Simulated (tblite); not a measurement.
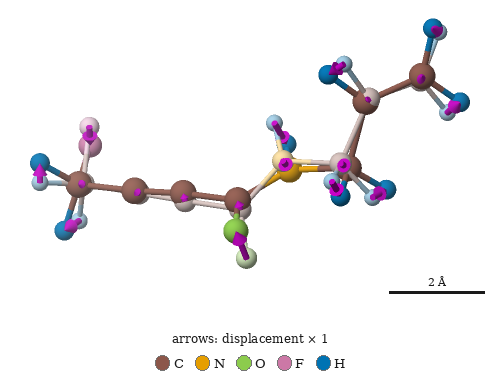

A relaxation of C$_{7}$H$_{8}$FNO. The starting structure is drawn faded, the final one solid; purple arrows show the displacements, at their true length. The two geometries are superimposed by the best rigid fit.

A ball-and-stick model, seen at a tilt.

Level of theory: tblite 0.8.0, GFN2-xTB geometry optimisation, gas phase. 

What happened in the run?

Over 131 geometry steps the energy falls by 16.6 kJ/mol. The largest move after the best rigid fit is that of an H atom, 0.80 Å. By element the largest moves are H 0.80 Å, O 0.76 Å, F 0.52 Å, N 0.44 Å, C 0.42 Å. Near-neighbour distances that change, for instance: C–H 1.108 → 1.082 Å, C–N 1.422 → 1.447 Å, C–F 1.360 → 1.378 Å, C–O 1.227 → 1.212 Å. Among the angles between lasting bonds that change: C–C–C 179.1° → 173.0°, N–C–H 110.1° → 105.8°, C–C–C 179.4° → 175.2°. Groups turn about C–N by about 45°. Cost: 1 s on 1 thread of AMD EPYC 7R13 Processor (shared host).
